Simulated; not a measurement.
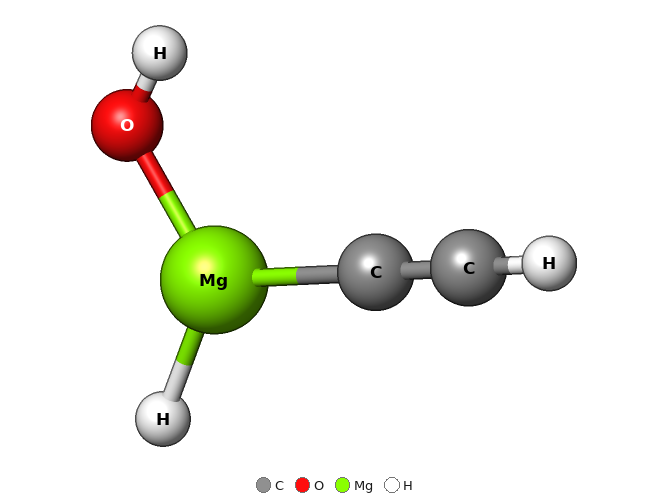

The species has charge −1 and is a spin singlet. The computed structure is the end point of a PBE-D4/def2-SVPD optimisation. No frequency run is at hand to confirm it as a minimum. Method: RKS PBE-D4/def2-SVPD.

What does the calculation give?

The species is C2H3MgO(-).
- dispersion correction: −11.2 kJ/mol

The run behind this (7 atoms in its input) took 37 s of wall time on 2 threads of Arm Neoverse V1. The host was shared, and the program was a development build.
